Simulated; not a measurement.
# Dielectric response of SrO (001) films, part 2 of 5

How well do thin rocksalt SrO (001) films screen a perpendicular field?

Plane-wave DFT, LDA, built-in PAW.

So far. Step 2 (Relaxation, 6 atoms, units 3): The gap is 2.55 eV, with the valence edge 3.97 eV and the conduction edge 1.43 eV under the upper vacuum level.

## 3. The relaxed film, single point, 6 atoms, units 3

The film was relaxed beforehand; a single point on the relaxed positions gives its levels and potential.

Input file input.yaml:

```yaml
crystal:
  lattice:
    - [3.64867099, 0.0, 0.0]
    - [0.0, 3.64867099, 0.0]
    - [0.0, 0.0, 23.16]
  atoms:
    - { symbol: Sr, position: [0.5, 0.5, 0.393188395] }
    - { symbol: O, position: [0.0, 0.0, 0.3951562051] }
    - { symbol: Sr, position: [0.0, 0.0, 0.4999999973] }
    - { symbol: O, position: [0.5, 0.5, 0.500000001] }
    - { symbol: Sr, position: [0.5, 0.5, 0.6068116122] }
    - { symbol: O, position: [0.0, 0.0, 0.6048437894] }
kpoints:
  mp_grid: { grid: [8, 8, 1] }
hamiltonian:
  xc: lda
scf:
  occupations: { method: fixed }
  convergence: { dr2_threshold: 1.0e-09 }
efield:
  axis: 3
  dipole_correction: true
  ramp_position: 0.97
  ramp_width: 0.06
output:
  eigenvalues: true
  write_potential: true
  write_density: true
  volumetric_format: npy
```

On the command line:

```
$ dft run input.yaml --threads 4 --pin off --max-ram 12288MiB --backend cpu --events-out ev --progress --plain --runs-dir out
```

Numbers of over 12 decimals in the logs are rounded to 6 here.

The program printed:

```text
[...]
Crystal: 6 atoms, lattice volume = 308.324 Å³
Basis set: ecut = 420 eV, 6053 PW (Γ)
Bands: 30, of which v1, the nominal top of the filled ones, is band 24 counted from 1 (23 counted from 0)
Symmetry: 8 space group operations
k-points: 15 of 64
[...]
SCF iter   1: F=—  HF=-12007.280154 eV  |F-HF|=—  |Δ(HF+E_count)|=         —  Δρ=9.00e-3  dr2=2.58e-1  ethr=1.77e-3  p=0.000 e·Å  D=4.21e-8 V/Å  ΔV_dip=-0.00 eV  dr2_dipole=2.10e-9  V_vac-E_F(+/−)=3.61/3.61 eV  ⟨swp⟩=6.3  Hψ=2206  notcnv=0  defer=50
[...]
SCF iter   9: F=-12007.229085 eV  HF=-12007.229085 eV  |F-HF|=5.53e-10  |Δ(HF+E_count)|=  2.36e-11  Δρ=2.48e-7  dr2=4.62e-10  ethr=2.08e-12  p=-0.000 e·Å  D=-2.84e-6 V/Å  ΔV_dip=0.00 eV  dr2_dipole=1.40e-10  V_vac-E_F(+/−)=3.97/3.97 eV  ⟨swp⟩=16.8  Hψ=2719  notcnv=0
SCF 1 converged in 9 iterations: F = -12007.229085 eV  dr2 = 4.62e-10
[...]
SCF converged after 9 iterations
Free energy (F): -12007.229085 eV
[...]
Internal energy: -12007.229085 eV  (E = F + TS)
E sigma→0 (E₀):  -12007.229085 eV
Fermi energy:    -0.090068 eV
Dipole field:    D = 0.000010 V/Å  (p = 0.000017 e·Å, saw-weighted, corrected)
Work function:   Φ+ = 3.9739 eV   Φ− = 3.9741 eV
[...]
--- Band table (eV; the first three rows and the last of 15) ---
  k-point 0: bands = [... 20 lower, -0.2536, -0.2536, -0.1541, -0.1541, 2.4565, 2.8240, 3.0608, 3.9253, ... 2 higher]
  k-point 1: bands = [... 20 lower, -0.4880, -0.4139, -0.3674, -0.3170, 2.6815, 2.9907, 3.4776, 4.1319, ... 2 higher]
  k-point 2: bands = [... 20 lower, -0.9965, -0.7726, -0.6774, -0.4275, 3.2252, 3.4581, 4.5414, 4.6849, ... 2 higher]
  k-point 14: bands = [... 20 lower, -0.5717, -0.3517, -0.3517, -0.0901, 3.6069, 3.6069, 5.1269, 5.1269, ... 2 higher]
```

Run time: 4.4 s. Hardware: 4 threads of Arm Neoverse V1, shared host; peak memory 0.55 GiB.

The column dr2 measures how far the density is from self-consistency, as an energy; F and HF (Harris–Foulkes) agree once it is small.

Numbers from this step:

| Item | Value |
| --- | --- |
| dipole along the normal | 1.70e-5 e·Å |

Running mean over 2.58 Å of the planar mean; the ramp of the sawtooth is left out. Table of electron's electrostatic potential energy less the highest filled level by z:

```
z (Å)  electron's electrostatic potential energy less the highest filled level (eV)
    3                                                                          3.97
    4                                                                          3.97
    5                                                                          3.97
    6                                                                          3.93
    7                                                                          3.47
    8                                                                         -2.24
    9                                                                         -5.39
   10                                                                         -6.15
   11                                                                         -5.71
   12                                                                         -5.58
   13                                                                         -6.34
   14                                                                         -5.46
   15                                                                         -3.37
   16                                                                          3.17
   17                                                                          3.91
   18                                                                          3.97
   19                                                                          3.97
   20                                                                          3.97
```

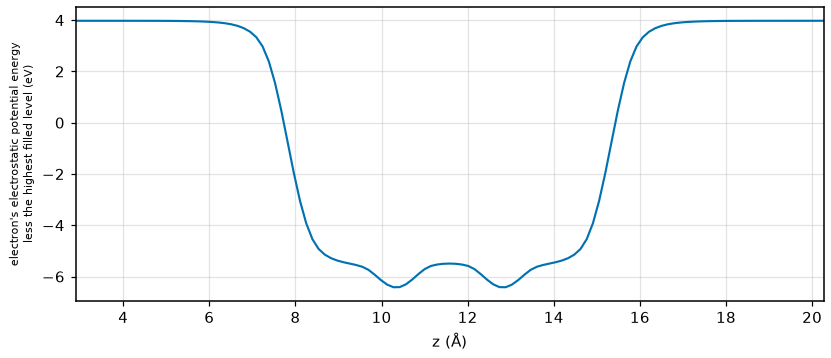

Electron's electrostatic potential energy less the highest filled level, plotted against z.

The gap is 2.55 eV, with the valence edge 3.97 eV and the conduction edge 1.43 eV under the upper vacuum level.

## 4. Single point, 6 atoms, units 3, field 0.1 V/Å

A sawtooth potential applies the field, turning back in the middle of the vacuum. With the dipole correction the typed value is the field outside the slab. The induced dipole is small, so the SCF threshold is tight.

Edit input.yaml of step 3 so:

```diff
@@ -18,3 +18,3 @@
   occupations: { method: fixed }
-  convergence: { dr2_threshold: 1.0e-09 }
+  convergence: { dr2_threshold: 1.0e-10 }
 efield:
@@ -24,4 +24,4 @@
   ramp_width: 0.06
+  amplitude: 0.1
 output:
-  eigenvalues: true
   write_potential: true
```

The program printed:

```text
[...]
Crystal: 6 atoms, lattice volume = 308.324 Å³
Basis set: ecut = 420 eV, 6053 PW (Γ)
Bands: 30, of which v1, the nominal top of the filled ones, is band 24 counted from 1 (23 counted from 0)
Symmetry: 8 space group operations
k-points: 15 of 64
[...]
SCF iter   1: F=—  HF=-12015.660600 eV  |F-HF|=—  |Δ(HF+E_count)|=         —  Δρ=7.88e-2  dr2=2.83e1  ethr=3.10e-3  p=0.064 e·Å  D=3.75e-2 V/Å  ΔV_dip=-0.87 eV  dr2_dipole=1.07e-3  V_vac-E_F(+/−)=13.66/12.42 eV  ⟨swp⟩=7.5  Hψ=2320  notcnv=0  defer=57
[...]
SCF iter  14: F=-12007.231534 eV  HF=-12007.231534 eV  |F-HF|=1.27e-11  |Δ(HF+E_count)|=  6.18e-10  Δρ=7.80e-8  dr2=1.72e-11  ethr=1.00e-12  p=0.049 e·Å  D=2.88e-2 V/Å  ΔV_dip=-0.67 eV  dr2_dipole=4.89e-14  V_vac-E_F(+/−)=4.67/3.22 eV  ⟨swp⟩=15.9  Hψ=2726  notcnv=0
SCF 1 converged in 14 iterations: F = -12007.231534 eV  dr2 = 1.72e-11
[...]
SCF converged after 14 iterations
[...]
Free energy (F): -12007.231534 eV
[...]
Internal energy: -12007.231534 eV  (E = F + TS)
E sigma→0 (E₀):  -12007.231534 eV
Fermi energy:    -0.087418 eV
Dipole field:    D = 0.028753 V/Å  (p = 0.048993 e·Å, saw-weighted, corrected)
Work function:   not extracted (applied field tilts the vacuum); planar V_es + V_field profile in the machine report
[...]
--- Band table (eV; the first three rows and the last of 15) ---
  k-point 0: bands = [... 20 lower, -0.2783, -0.2783, -0.1323, -0.1323, 2.3765, 2.8838, 3.0579, 3.7165, ... 2 higher]
  k-point 1: bands = [... 20 lower, -0.4709, -0.4391, -0.3613, -0.2947, 2.5868, 3.0669, 3.4747, 3.9114, ... 2 higher]
  k-point 2: bands = [... 20 lower, -0.9887, -0.7981, -0.6548, -0.4241, 3.1102, 3.5574, 4.4517, 4.5382, ... 2 higher]
  k-point 14: bands = [... 20 lower, -0.5829, -0.3424, -0.3424, -0.0874, 3.6039, 3.6039, 5.1255, 5.1255, ... 2 higher]
```

Run time: 5.6 s. Hardware: 4 threads; peak memory 0.54 GiB.

Numbers from this step:

- gap on the k-mesh: 2.464 eV
- dipole along the normal: 0.04899 e·Å

The dipole is 0.0490 e·Å, and the gap on the mesh 2.464 eV.

## 5. Single point, 6 atoms, units 3, field -0.1 V/Å

Edit input.yaml of step 4 so:

```diff
@@ -24,3 +24,3 @@
   ramp_width: 0.06
-  amplitude: 0.1
+  amplitude: -0.1
 output:
```

The program printed:

```text
[...]
Crystal: 6 atoms, lattice volume = 308.324 Å³
Basis set: ecut = 420 eV, 6053 PW (Γ)
Bands: 30, of which v1, the nominal top of the filled ones, is band 24 counted from 1 (23 counted from 0)
Symmetry: 8 space group operations
k-points: 15 of 64
[...]
k-point 0: bands = [... 20 lower, -0.2783, -0.2783, -0.1323, -0.1323, 2.3765, 2.8838, 3.0579, 3.7165, ... 2 higher]
  k-point 1: bands = [... 20 lower, -0.4709, -0.4391, -0.3613, -0.2947, 2.5868, 3.0669, 3.4747, 3.9114, ... 2 higher]
  k-point 2: bands = [... 20 lower, -0.9887, -0.7981, -0.6548, -0.4241, 3.1102, 3.5574, 4.4517, 4.5382, ... 2 higher]
  k-point 14: bands = [... 20 lower, -0.5829, -0.3424, -0.3424, -0.0874, 3.6039, 3.6039, 5.1255, 5.1255, ... 2 higher]
[key lines of the parts left out:]
SCF converged after 14 iterations
Free energy (F): -12007.231534 eV
Fermi energy:    -0.087418 eV
Dipole field:    D = -0.028753 V/Å  (p = -0.048993 e·Å, saw-weighted, corrected)
```

Wall time 5.6 s (4 threads); peak memory 0.54 GiB.

The dipole is -0.0490 e·Å, and the gap on the mesh 2.464 eV.

## 6. Response with the atoms held, 6 atoms, units 3

This step: plane-wave DFT, LDA, built-in PAW; response to a field along the normal, atoms held.

The two fields give this film's response with the atoms held: the electronic part.

Numbers from this step:

- equivalent conductor thickness p/(ε₀AE): 6.659 Å
- distance between the outer atoms: 4.948 Å
- thickness: 7.74 Å

Local field over the applied field, running mean. From the potentials at -0.1 and 0.1 V/Å; running mean over 2.58 Å, taken twice. Local field over applied field against z:

```
z (Å)  local field over applied field
    5                           0.976
    6                           0.898
    7                           0.711
    8                           0.457
    9                           0.273
   10                           0.211
   11                           0.215
   12                           0.215
   13                           0.210
   14                           0.254
   15                           0.420
   16                           0.671
   17                           0.875
   18                           0.969
```

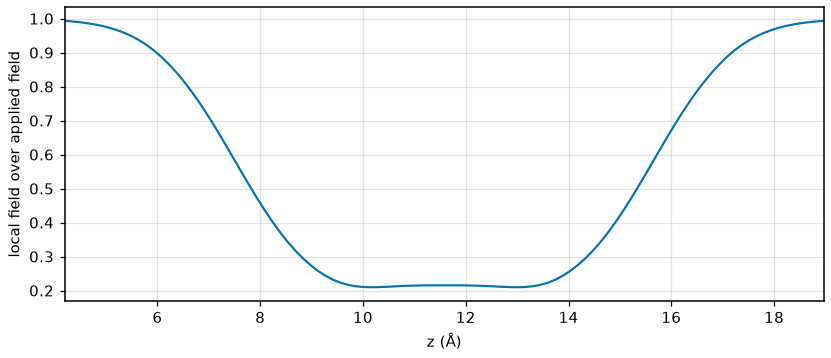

Local field over applied field against z.

The induced electron density oscillates, so the rows of the table below give means over windows of 1 Å about each position, cut where the curve ends. Its maxima inside the range that stand out by 2 % of the span (Å: e/Å³ per V/Å): 8.1: 0.00324, 9.1: 0.00118, 10.9: 0.00256, 11.7: 2.9e-4, 13.3: 0.00283, 14.3: 5.2e-4. Its minima: 8.8: -5.2e-4, 9.8: -0.00283, 11.4: -2.9e-4, 12.3: -0.00256, 14.0: -0.00118, 15.1: -0.00324.

Electrons, planar mean, per unit field. Induced electron density against z; means over each step:

```
z (Å)  induced electron density (e/Å³ per V/Å)
    5                                   6.7e-5
    6                                   3.6e-4
    7                                  0.00144
    8                                  0.00284
    9                                   3.6e-4
   10                                 -0.00157
   11                                  0.00141
   12                                 -0.00119
   13                                  0.00104
   14                                   1.6e-4
   15                                 -0.00264
   16                                 -0.00172
   17                                  -4.6e-4
   18                                  -8.9e-5
```

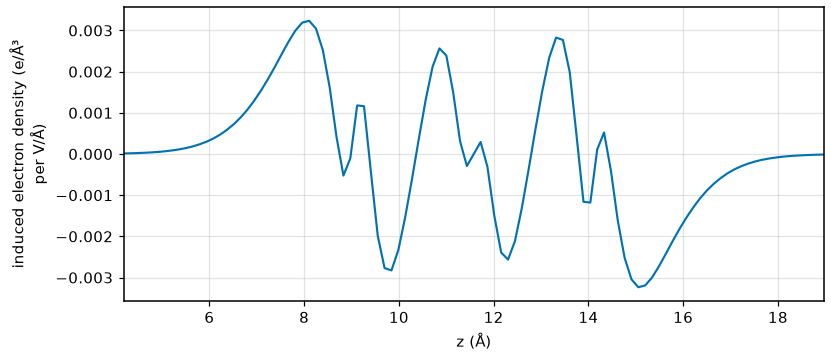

Induced electron density against z.

By hand: between -0.1 and 0.1 V/Å the dipole changes by 0.09799 e·Å, a slope of 0.4899 e·Å²/V. A perfect conductor of thickness t has p = ε₀AEt, so t = 180.95 × 0.4899 / 13.313 = 6.66 Å (e/ε₀ = 180.95 V·Å, A in Å²).

The induced dipole is that of a conductor 6.66 Å thick.

## 7. Relaxing in the field, 6 atoms, field 0.05 V/Å

This step: plane-wave DFT, LDA, built-in PAW.

Now the atoms may follow the field. A weak field makes forces of meV/Å to tens of meV/Å, so the force tolerance is set well below the usual one.

Edit input.yaml of step 5 so:

```diff
@@ -24,3 +24,6 @@
   ramp_width: 0.06
-  amplitude: -0.1
+  amplitude: 0.05
+relax:
+  f_tol: 0.0006
+  max_steps: 70
 output:
```

The program printed:

```text
[...]
Crystal: 6 atoms, lattice volume = 308.324 Å³
Basis set: ecut = 420 eV, 6053 PW (Γ)
Bands: 30, of which v1, the nominal top of the filled ones, is band 24 counted from 1 (23 counted from 0)
Symmetry: 8 space group operations
k-points: 15 of 64
[...]
SCF iter   1: F=—  HF=-12015.658248 eV  |F-HF|=—  |Δ(HF+E_count)|=         —  Δρ=7.88e-2  dr2=2.83e1  ethr=3.10e-3  p=0.032 e·Å  D=1.88e-2 V/Å  ΔV_dip=-0.43 eV  dr2_dipole=2.68e-4  V_vac-E_F(+/−)=13.37/12.74 eV  ⟨swp⟩=7.5  Hψ=2319  notcnv=0  defer=57
[...]
SCF iter  14: F=-12007.229697 eV  HF=-12007.229697 eV  |F-HF|=1.82e-12  |Δ(HF+E_count)|=  4.77e-10  Δρ=8.15e-8  dr2=1.32e-11  ethr=1.00e-12  p=0.024 e·Å  D=1.44e-2 V/Å  ΔV_dip=-0.33 eV  dr2_dipole=6.12e-14  V_vac-E_F(+/−)=4.32/3.60 eV  ⟨swp⟩=8.1  Hψ=2800  notcnv=0
SCF 1 converged in 14 iterations: F = -12007.229697 eV  dr2 = 1.32e-11
[...]
relax step   1: F+E_penalty+E_count = -12007.22969724 eV  Δ(F+E_penalty+E_count) = +0.000e0 eV  max|allowed force component| = 2.859e-2 eV/Å  Δτ_max = 0.0000 Å  (14 SCF iters, accepted)
[...]
SCF iter   9: F=-12007.228464 eV  HF=-12007.228464 eV  |F-HF|=0.00e0  |Δ(HF+E_count)|=  1.42e-10  Δρ=1.79e-7  dr2=7.70e-11  ethr=1.00e-12  p=0.042 e·Å  D=2.44e-2 V/Å  ΔV_dip=-0.57 eV  dr2_dipole=4.50e-14  V_vac-E_F(+/−)=4.20/3.71 eV  ⟨swp⟩=6.4  Hψ=2828  notcnv=0
SCF 2 converged in 9 iterations: F = -12007.228464 eV  dr2 = 7.70e-11
relax step   2: F+E_penalty+E_count = -12007.22846394 eV  Δ(F+E_penalty+E_count) = +1.233e-3 eV  max|allowed force component| = 9.608e-2 eV/Å  Δτ_max = 0.0096 Å  (9 SCF iters, rejected (line search))
SCF iter   1: F=—  HF=-12007.230389 eV  |F-HF|=—  |Δ(HF+E_count)|=         —  Δρ=2.97e-4  dr2=8.47e-4  ethr=2.66e-5  p=0.042 e·Å  D=2.44e-2 V/Å  ΔV_dip=-0.57 eV  dr2_dipole=3.70e-4  V_vac-E_F(+/−)=4.20/3.71 eV  ⟨swp⟩=5.1  Hψ=984  notcnv=0  defer=60
[...]
SCF iter   9: F=-12007.229823 eV  HF=-12007.229823 eV  |F-HF|=5.46e-12  |Δ(HF+E_count)|=  2.96e-10  Δρ=1.51e-7  dr2=4.15e-11  ethr=1.00e-12  p=0.030 e·Å  D=1.74e-2 V/Å  ΔV_dip=-0.40 eV  dr2_dipole=1.71e-12  V_vac-E_F(+/−)=4.29/3.63 eV  ⟨swp⟩=7.0  Hψ=2901  notcnv=0
SCF 3 converged in 9 iterations: F = -12007.229823 eV  dr2 = 4.15e-11
relax step   3: F+E_penalty+E_count = -12007.22982275 eV  Δ(F+E_penalty+E_count) = -1.255e-4 eV  max|allowed force component| = 3.047e-3 eV/Å  Δτ_max = 0.0020 Å  (9 SCF iters, accepted)
[...]
relax step   4: F+E_penalty+E_count = -12007.22982325 eV  Δ(F+E_penalty+E_count) = -5.027e-7 eV  max|allowed force component| = 8.540e-4 eV/Å  Δτ_max = 0.0002 Å  (6 SCF iters, accepted)
SCF iter   1: F=—  HF=-12007.229823 eV  |F-HF|=—  |Δ(HF+E_count)|=         —  Δρ=4.35e-6  dr2=1.68e-7  ethr=2.52e-9  p=0.030 e·Å  D=1.73e-2 V/Å  ΔV_dip=-0.40 eV  dr2_dipole=2.56e-11  V_vac-E_F(+/−)=4.29/3.63 eV  ⟨swp⟩=3.9  Hψ=1380  notcnv=0  defer=36
[...]
SCF iter   5: F=-12007.229823 eV  HF=-12007.229823 eV  |F-HF|=2.73e-11  |Δ(HF+E_count)|=  5.46e-11  Δρ=9.86e-8  dr2=1.65e-11  ethr=1.00e-12  p=0.030 e·Å  D=1.73e-2 V/Å  ΔV_dip=-0.40 eV  dr2_dipole=9.83e-14  V_vac-E_F(+/−)=4.29/3.63 eV  ⟨swp⟩=7.7  Hψ=2675  notcnv=0
SCF 5 converged in 5 iterations: F = -12007.229823 eV  dr2 = 1.65e-11
relax step   5: F+E_penalty+E_count = -12007.22982332 eV  Δ(F+E_penalty+E_count) = -7.239e-8 eV  max|allowed force component| = 2.201e-4 eV/Å  Δτ_max = 0.0001 Å  (5 SCF iters, accepted)
NSCF: frozen V_eff on 15 k-points
[...]
SCF converged after 5 iterations
[...]
Free energy (F): -12007.229823 eV
[...]
Internal energy: -12007.229823 eV  (E = F + TS)
E sigma→0 (E₀):  -12007.229823 eV
Fermi energy:    -0.090212 eV
Dipole field:    D = 0.017327 V/Å  (p = 0.029523 e·Å, saw-weighted, corrected)
Work function:   not extracted (applied field tilts the vacuum); planar V_es + V_field profile in the machine report
[...]
--- Forces (eV/Å), atoms counted from 1 ---
  atom   1  Sr     0.00000000     0.00000000     0.00005029
  atom   2  O     -0.00000000     0.00000000     0.00000438
  atom   3  Sr     0.00000000     0.00000000     0.00012046
  atom   4  O     -0.00000000     0.00000000    -0.00022178
  atom   5  Sr     0.00000000     0.00000000     0.00004535
  atom   6  O      0.00000000     0.00000000    -0.00000851
  max |Σ_I F_I| component: 9.81e-6 eV/Å
--- Band table (eV; the first three rows and the last of 15) ---
  k-point 0: bands = [... 20 lower, -0.2540, -0.2540, -0.1541, -0.1541, 2.4467, 2.8298, 3.0606, 3.8785, ... 2 higher]
  k-point 1: bands = [... 20 lower, -0.4881, -0.4143, -0.3674, -0.3170, 2.6692, 2.9991, 3.4775, 4.0816, ... 2 higher]
  k-point 2: bands = [... 20 lower, -0.9962, -0.7730, -0.6774, -0.4276, 3.2089, 3.4709, 4.5411, 4.6309, ... 2 higher]
  k-point 14: bands = [... 20 lower, -0.5720, -0.3519, -0.3519, -0.0902, 3.6068, 3.6068, 5.1268, 5.1268, ... 2 higher]
--- Relaxed structure (5 steps of the walk, 4 accepted, 0 SCFs on fresh bases) ---
  F+E_penalty+E_count = -12007.22982332 eV   max|allowed force component| = 2.201e-4 eV/Å
  atoms:
    - { symbol: Sr, position: [0.5, 0.5, 0.393270] }
    - { symbol: O, position: [0, 0.0, 0.395076] }
    - { symbol: Sr, position: [0, 0.0, 0.500031] }
    - { symbol: O, position: [0.5, 0.5, 0.499967] }
    - { symbol: Sr, position: [0.5, 0.5, 0.606894] }
    - { symbol: O, position: [0, 0.0, 0.604763] }
```

Elapsed: 14 s, on 4 threads; peak memory 0.51 GiB; 54 s of CPU time.

Hardly anything moved in the relaxation; the energy changed by under 0.2 meV an atom.

Numbers from this step:

```yaml
gap_on_the_k_mesh: 2.537 eV
dipole_along_the_normal: 0.02952 e·Å
```

The relaxation took 5 steps and lowered the energy by 1.3e-4 eV; the largest force on the free atoms ends at 2.2e-4 eV/Å.

The dipole is 0.0295 e·Å, and the gap on the mesh 2.537 eV.

## 8. Relaxing in the field, 6 atoms, field -0.05 V/Å

The opposite sign, again from the field-free geometry; the difference of the two cancels what relaxes without a field.

Edit input.yaml of step 7 so:

```diff
@@ -24,3 +24,3 @@
   ramp_width: 0.06
-  amplitude: 0.05
+  amplitude: -0.05
 relax:
```

The program printed:

```text
[...]
Crystal: 6 atoms, lattice volume = 308.324 Å³
Basis set: ecut = 420 eV, 6053 PW (Γ)
Bands: 30, of which v1, the nominal top of the filled ones, is band 24 counted from 1 (23 counted from 0)
Symmetry: 8 space group operations
k-points: 15 of 64
[...]
--- Relaxed structure (6 steps of the walk, 5 accepted, 0 SCFs on fresh bases) ---
  F+E_penalty+E_count = -12007.22982333 eV   max|allowed force component| = 2.469e-5 eV/Å
  atoms:
    - { symbol: Sr, position: [0.5, 0.5, 0.393106] }
    - { symbol: O, position: [0, 0.0, 0.395237] }
    - { symbol: Sr, position: [0, 0.0, 0.499969] }
    - { symbol: O, position: [0.5, 0.5, 0.500034] }
    - { symbol: Sr, position: [0.5, 0.5, 0.606730] }
    - { symbol: O, position: [0, 0.0, 0.604924] }
[key lines of the parts left out:]
SCF converged after 5 iterations
Free energy (F): -12007.229823 eV
Fermi energy:    -0.090211 eV
Dipole field:    D = -0.017331 V/Å  (p = -0.029531 e·Å, saw-weighted, corrected)
```

Elapsed: 16 s, on 4 threads; peak memory 0.51 GiB; 61 s of CPU time.

Hardly anything moved in the relaxation; the energy changed by under 0.2 meV an atom.

The relaxation took 6 steps and lowered the energy by 1.3e-4 eV; the largest force on the free atoms ends at 2.5e-5 eV/Å.

The dipole is -0.0295 e·Å, and the gap on the mesh 2.537 eV.

## 9. Response with the atoms relaxed, 6 atoms, units 3

This step: plane-wave DFT, LDA, built-in PAW; response to a field along the normal, atoms relaxed.

The two relaxed runs give the static response.

This step gave:

```yaml
equivalent_conductor_thickness_p_eps_0ae: 8.027 Å
```

Local field over the applied field, running mean. From the potentials at -0.05 and 0.05 V/Å; running mean over 2.58 Å, taken twice. Local field over applied field against z:

```
z (Å)  local field over applied field
    5                           0.980
    6                           0.932
    7                           0.708
    8                           0.331
    9                         -0.0161
   10                         0.00370
   11                           0.107
   12                           0.128
   13                          0.0187
   14                         -0.0409
   15                           0.272
   16                           0.646
   17                           0.920
   18                           0.975
```

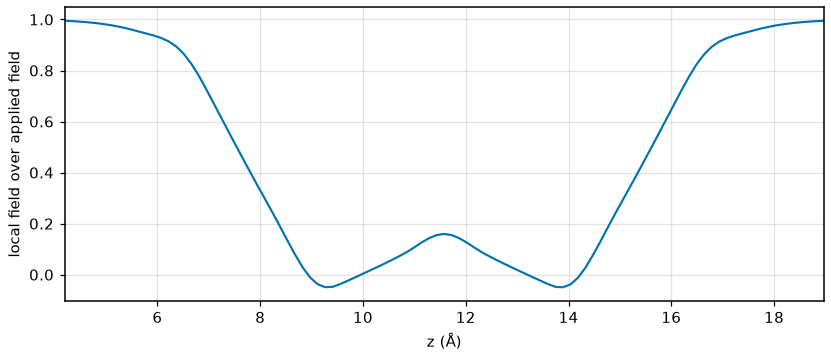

Local field over applied field, plotted against z.

The induced dipole is that of a conductor 8.03 Å thick.

(Part 2 of 5 ends here.)

[Logs are printed without paths, hosts, clocks, repeated set-up lines and the standing remarks that a program may print on its own settings, such as how far it seeks lower states.]

[Hosts, paths, dates, database ids (printed as entryN), source tags and the programs' standing remarks are cut or masked in the printed files.]

[Maps of the electrostatic potential energy from the program leave out the sawtooth potential of an applied field or a dipole correction, so their vacuum need not be flat; planar profiles and work functions include it.]
